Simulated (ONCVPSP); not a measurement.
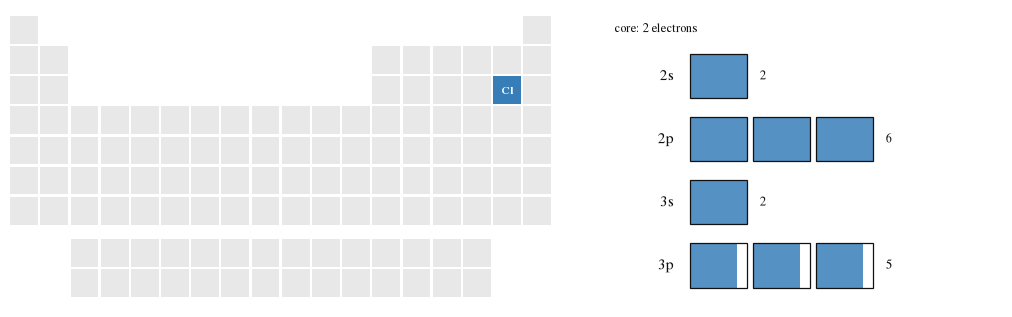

Figure 1. Left, the place of chlorine in the periodic table; right, the valence shells of the reference configuration: a box for each of the 2l + 1 orbitals, shaded by the share of the shell that is filled, with the electron count at the right. The shells are those of the unaltered input.

## Cl: pseudopotential generation

System: chlorine (Cl, Z = 17), core [He], reference valence 2s2 2p6 3s2 3p5, valence charge 15. (This line and the method describe the unaltered input from which the odd one was made.)
Method: ONCV potential, LDA (Perdew-Wang 92), scalar-relativistic, made with ONCVPSP 4.0.1.

**Input file**
```
# ATOM AND REFERENCE CONFIGURATION
# atsym  z   nc   nv     iexc    psfile
  Cl 17.00    1    4  -001012      upf
#
#   n    l    f
    1    0    2.00
    2    0    2.00
    2    1    6.00
    3    0    2.00
    3    1    5.00
#
# PSEUDOPOTENTIAL AND OPTIMIZATION
# lmax
    2
#
#   l,   rc,      ep,       ncon, nbas, qcut
    0    0.65    0.00    3    7   19.10
    1    0.70    0.00    3    6   22.60
    2    0.60    0.11    4    7   13.40
#
# LOCAL POTENTIAL
# lloc, lpopt,  rc(5),   dvloc0
    4    3    0.55    3.00
#
# VANDERBILT-KLEINMAN-BYLANDER PROJECTORs
# l, nproj, debl
    0    2    2.80
    1    3    1.50
    2    2    0.60
#
# MODEL CORE CHARGE
# icmod, fcfact, rcfact
    1    0.35    0.00
#
# LOG DERIVATIVE ANALYSIS
# epsh1, epsh2, depsh
  -11.00    5.00    0.04
#
# OUTPUT GRID
# rlmax, drl
    6.00    0.00
#
# TEST CONFIGURATIONS
# ncnf
    4
# nvcnf
#   n    l    f
    4
    2    0    2.00
    2    1    6.00
    3    0    2.00
    3    1    4.00
#
    4
    2    0    2.00
    2    1    6.00
    3    0    2.00
    3    1    3.00
#
    4
    2    0    2.00
    2    1    6.00
    3    0    2.00
    3    1    2.00
#
    4
    2    0    2.00
    2    1    6.00
    3    0    2.00
    3    1    4.50
#
```

Run as:
```bash
oncvpsp.x < Cl.dat > Cl.out
```

**The program's output (extracts)**
```
ONCVPSP  (Optimized Norm-Conservinng Vanderbilt PSeudopotential)
scalar-relativistic version 4.0.1

ONCVPSP  (Optimized Norm-Conservinng Vanderbilt PSeudopotential)
scalar-relativistic version 4.0.1 03/01/2019

While it is not required under the terms of the GNU GPL, it is
suggested that you cite D. R. Hamann, Phys. Rev. B 88, 085117 (2013)
in any publication utilizing these pseudopotentials.

test_data: must have drl > 0.0
ERROR: test_data found   1 ERROR; stopping
```

**Outcome**

| quantity | value |
| --- | --- |
| outcome | refused by the program |
| hardware | 1 CPU thread, shared host |

**Diagnosis**

This input holds a deliberate fault: drl set to zero. The generator stopped with the message “test_data: must have drl > 0.0”.

Time and hardware: the ONCVPSP run behind this lasted 0.01 s of wall time on one thread (processor not recorded).
